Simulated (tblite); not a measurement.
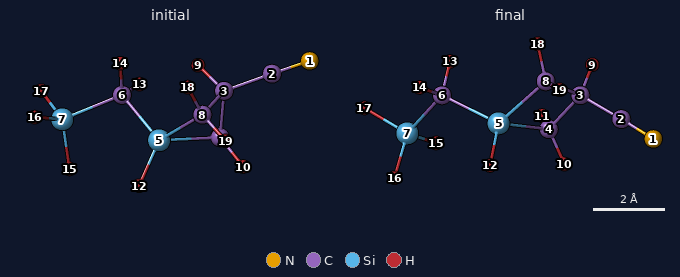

The structure of C5H11NSi2 before (left) and after (right) a relaxation, at one scale.

The picture is a ball-and-stick view, seen at a tilt.

The calculation used GFN2-xTB geometry optimisation, gas phase (tblite). 

Q: What changed between the two?

A: Over 235 geometry steps the energy falls by 34.5 kcal/mol. N1 moves most after the best rigid fit: 2.26 Å. By element the largest moves are N 2.26 Å, H 2.02 Å, C 1.33 Å, Si 0.59 Å. Near-neighbour distances that change, for instance: C4–C8 2.062 → 2.386 Å, Si5–C8 1.856 → 1.918 Å, C3–C4 1.490 → 1.551 Å, Si5–C6 1.840 → 1.893 Å. Bond angles that change, for instance: C4–C3–C8 86.8° → 100.6°, C4–Si5–C8 67.3° → 77.1°, C2–C3–H9 117.0° → 108.2°. Among other motions, torsion angles change about Si5–C6 by about 65°, C3–C8 by about 50°, C4–Si5 by about 45°. The run took 2.2 s on 1 thread of Arm Neoverse V1 (shared host).
